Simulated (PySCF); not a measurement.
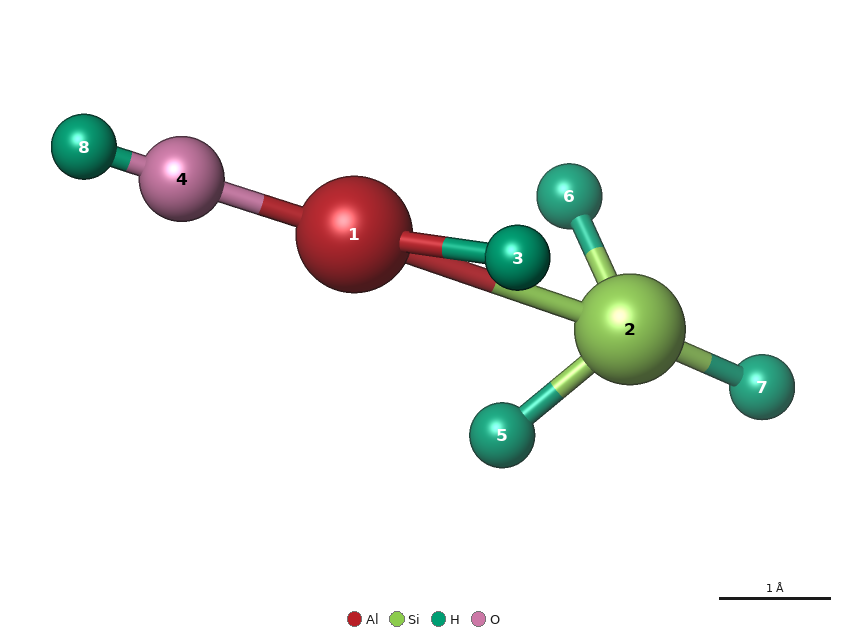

The picture comes from a calculation with PySCF.

Orthographic view with a scale bar. Geometry: start.

Write Cartesian coordinates in Å in the frame of the picture: x to the right, y up, z towards the viewer, origin at the mean of the atomic positions.

```xyz
8
AlH5OSi
Al  -0.87   0.33   0.33
Si   1.63  -0.53  -0.29
H    0.61   0.12   1.13
O   -2.44   0.83   0.58
H    0.47  -1.49  -0.46
H    1.08   0.68  -1.02
H    2.83  -1.06  -1.01
H   -3.33   1.13   0.74
```

Cost: the PBE0-D4/def2-SVP run behind this (8 atoms in its input) took 44 s of wall time on 4 threads of AMD EPYC 7B13. The host was shared with other jobs.
